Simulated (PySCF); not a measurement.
## Electronic structure of C$_{3}$H$_{7}$BO$_{2}$ (SMILES C=CB(O)OC) in real space

```xyz
13

C    -2.5022   -0.5060   -0.1193
C    -1.2373   -0.8544   -0.3160
B     0.0134    0.0819   -0.0905
O    -0.0837    1.4250    0.1351
O     1.2201   -0.5170   -0.1237
C     2.4347    0.1698    0.0796
H    -2.7796    0.4826    0.2184
H    -3.3263   -1.1846   -0.2742
H    -1.0316   -1.8658   -0.6423
H    -0.9768    1.7642    0.1439
H     2.2601    1.2022    0.3846
H     3.0063    0.1567   -0.8516
H     2.9985   -0.3542    0.8544
```

Geometry: GFN2-xTB.

Level of theory: PBE0/pcSseg-1, SCF density, gas phase, non-relativistic (PySCF).

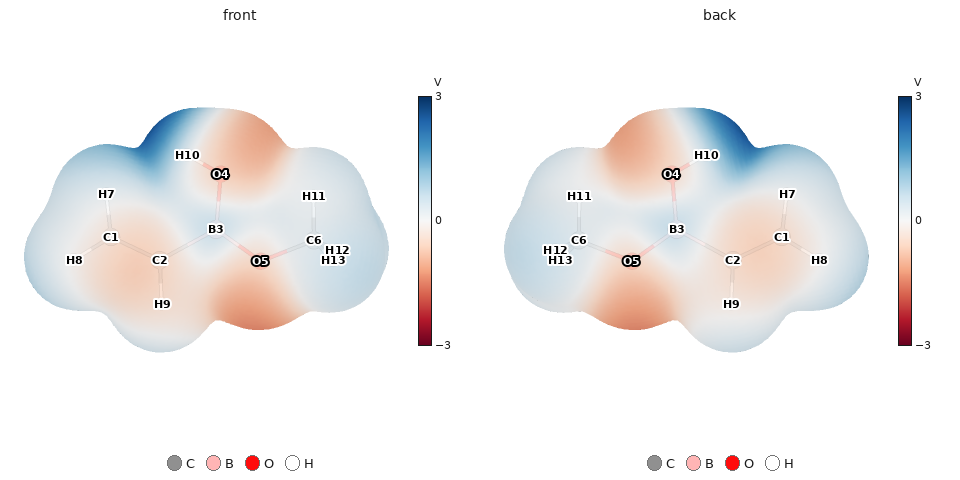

Figure 1. The electrostatic potential painted on the density surface at 0.002 e/bohr³, seen from the front and from behind; red is negative and blue positive.

Describe the electrostatic potential map.

The most negative region (about −1.4 V) lies over O5, the most positive (about +2.5 V) over H10. O5 is a likely acceptor of a hydrogen bond.

What dipole moment does the calculation give?

Its dipole moment is 1.06 D.

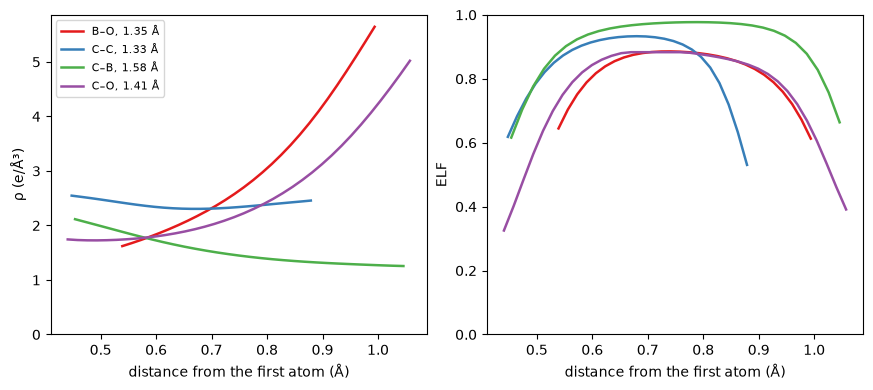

Figure 2. Total electron density and ELF along straight lines between neighbouring atoms. The curves leave out the atomic cores.

What can be read from the curves?

B–O (1.35 Å): ρ is about 2.2 e/Å³ halfway; the ELF peaks at about 0.90 between the atoms: a polar covalent bond.
C–C (1.33 Å): the density is about 2.3 e/Å³ at the midpoint; the ELF peaks at about 0.95 between the atoms: a multiple bond.
C–B (1.58 Å): ρ is about 1.4 e/Å³ halfway; the ELF peaks at about 1 between the atoms (a covalent bond).
C–O (1.41 Å): the density is about 2 e/Å³ at the midpoint, with its minimum of 1.7 e/Å³ about 0.5 Å from C; the ELF peaks at about 0.90 between the atoms, as expected for a polar covalent bond.

Run time: the PBE0/pcSseg-1 NMR shielding run behind this (13 atoms in its input) needed 25 s (wall time) on one thread of Arm Neoverse N1, with a peak memory of 0.76 GiB. The host was shared with other jobs, which can slow a run.
